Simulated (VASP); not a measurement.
```
Er Te
1.0
     7.33409    0.00000    0.00000
     0.00000    7.33409    0.00000
     0.00000    0.00000    7.33409
Er Te
8 8
Direct
  0.00000 0.00000 0.00000
  0.50000 0.50000 0.00000
  0.50000 0.00000 0.50000
  0.00000 0.50000 0.50000
  0.50000 0.00000 0.00000
  0.00000 0.50000 0.00000
  0.00000 0.00000 0.50000
  0.50000 0.50000 0.50000
  0.25000 0.25000 0.25000
  0.75000 0.75000 0.25000
  0.75000 0.25000 0.75000
  0.25000 0.75000 0.75000
  0.75000 0.25000 0.25000
  0.25000 0.75000 0.25000
  0.25000 0.25000 0.75000
  0.75000 0.75000 0.75000
```

Space group Pm-3m; a generated structure, not necessarily the stable one; built by placing these elements on a known structure type; computed pressure about 5 GPa in this cell; spin-polarised.

All numbers below come from VASP Kohn-Sham DFT of a periodic cell, LDA, DFT+U, VASP PAW PBE potentials, recommended (VASP 6.6.1).

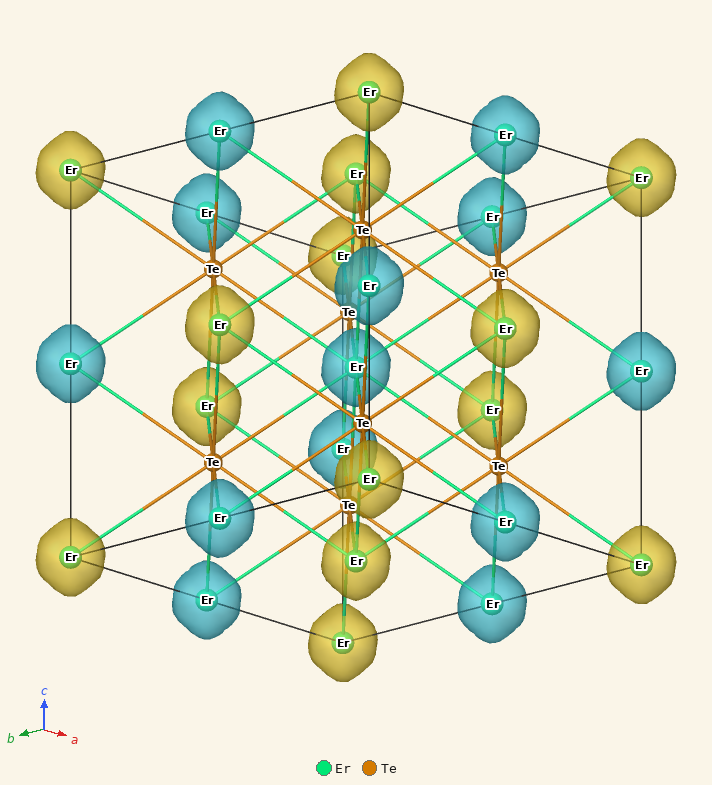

ErTe. Isosurfaces of the magnetisation density (up minus down) at +0.6 (yellow) and −0.6 e/Å³ (cyan), seen at an oblique angle. Sticks mark near contacts.

In a PAW calculation such maps are meaningful between the atoms, not at the nuclei.

Where is the spin, and how is it ordered?

The spin density sits on Er: +2.4 μB (×4) and −2.4 μB (×4) in one cell of 16 atoms: antiferromagnetic in this solution, which needn't be the ground state, with every nearest magnetic neighbour opposed. The cell of the calculation (4 atoms) carries 0.0 μB of net spin moment.

Run time: the LDA+U single point behind this (4 atoms in its input) took 3.3 min on one MPI rank of AMD EPYC 7R43 (Zen 3). Command: `mpirun -np 1 vasp_std > vasp.out`. The host was shared with other jobs, which can slow a run.
